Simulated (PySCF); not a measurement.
System: C$_{3}$H$_{7}$NOSi.

The calculation's input:

```
{"job": {"kind": "nmr", "xc": "PBE0", "basis": "pcSseg-1"}, "charge": 0, "multiplicity": 1}
O     -2.487673     0.828623     0.208126
Si    -1.032781     0.615416    -0.489479
C      0.528980     1.227286     0.354431
C      1.402701     0.236316     0.469532
C      0.962960    -1.102245    -0.035533
N     -0.440323    -0.996484    -0.361701
H     -2.651186     0.529803     1.099298
H     -1.308885     1.167422    -1.811292
H      0.754713     2.229426     0.678669
H      2.393708     0.316753     0.893612
H      1.122629    -1.875669     0.728984
H      1.568790    -1.380058    -0.911700
H     -0.818020    -1.796103    -0.840676
```

Run with:

```sh
OMP_NUM_THREADS=1 python probes_run.py task.json out
```

Geometry: GFN2-xTB.

Computed with PBE0/pcSseg-1, SCF density, gas phase, non-relativistic in PySCF 2.14.0.

Q: What can the converged electron density and electron localisation function tell about the bonding?

A: C–C (1.33 Å): ρ is about 2.3 e/Å³ halfway; the ELF peaks at about 0.90 between the atoms (a short, multiple covalent bond).
C–N (1.44 Å): ρ is about 1.9 e/Å³ halfway; the ELF peaks at about 0.95 between the atoms, as expected for a shared electron pair.
Si–N (1.72 Å): the density is about 1.1 e/Å³ at the midpoint; the ELF peaks at about 0.90 between the atoms; a polar covalent bond.
C–Si (1.88 Å): the density is about 0.95 e/Å³ at the midpoint; the ELF peaks at about 0.95 between the atoms; a shared electron pair.

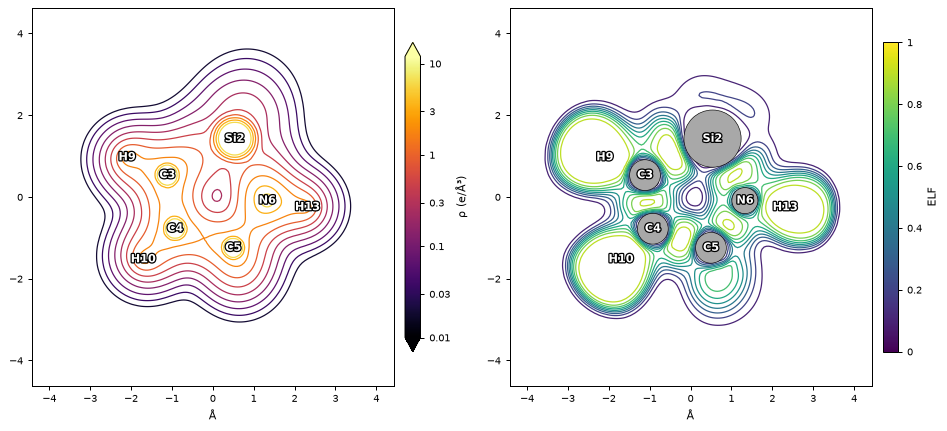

Computed electron density and electron localisation function on the plane of atoms Si2, C3 and H9, in this order. Grey discs cover the atomic cores in the ELF map. 

Cost: the PBE0/pcSseg-1 NMR shielding run behind this (13 atoms in its input) took 21 s (wall time) on one thread of Arm Neoverse V1, with a peak memory of 0.7 GiB. The host was shared, so the time is rough.
